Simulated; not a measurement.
Input file:

```
crystal:
  periodic: [false, false, false]
  atoms:
    - {symbol: H, position_ang: [0.016621, -1.045639, -0.704802]}
    - {symbol: O, position_ang: [0.748396, -0.695737, -0.190708]}
    - {symbol: Ge, position_ang: [0.384644, 0.811752, 0.697211]}
    - {symbol: H, position_ang: [-1.149563, 0.929623, 0.198298]}
basis:
  gaussian: {orbitals: def2-TZVPP}
hamiltonian: {xc: pbe0, dispersion: d4}
output: {orbitals: {seedname: orbitals}}
```

Command:

```sh
dft run in.yaml --threads 2 --pin off --events-out ev --progress --plain --max-ram 4352MiB
```

The product side of a reaction path; geometry: PBE0-D4/def2-TZVP.

These are results of RKS PBE0-D4/def2-TZVPP, not measurements.

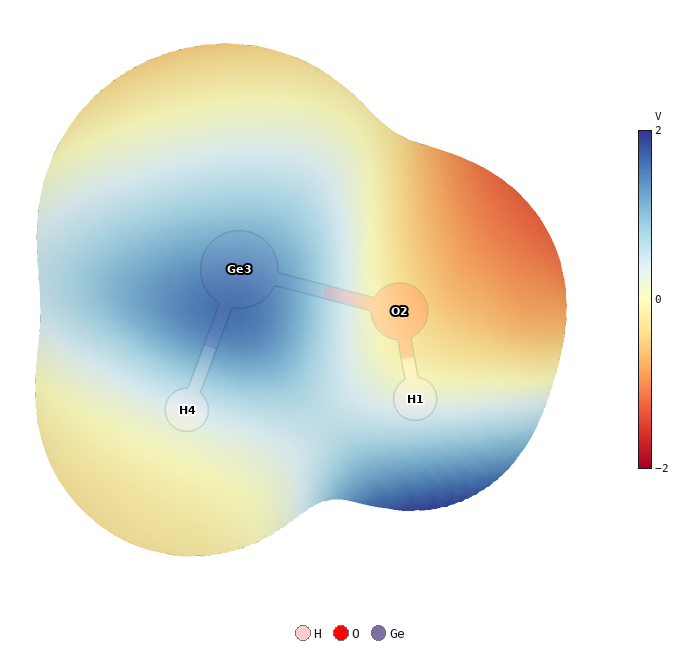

GeH$_{2}$O. The molecular electrostatic potential painted on the density surface at 0.001 e/bohr³, seen across its widest extent; the colour scale runs from red (negative) to blue (positive).

Question: Where is the surface potential most negative and most positive?

Answer: The most negative region (about −1.3 V) lies over O2, the most positive (about +1.9 V) over H1. O2 is a likely acceptor of a hydrogen bond.

The PBE0-D4/def2-TZVPP run behind this (4 atoms in its input) needed 0.8 s on 2 threads of Arm Neoverse V1. The host was shared, and the program was a development build.
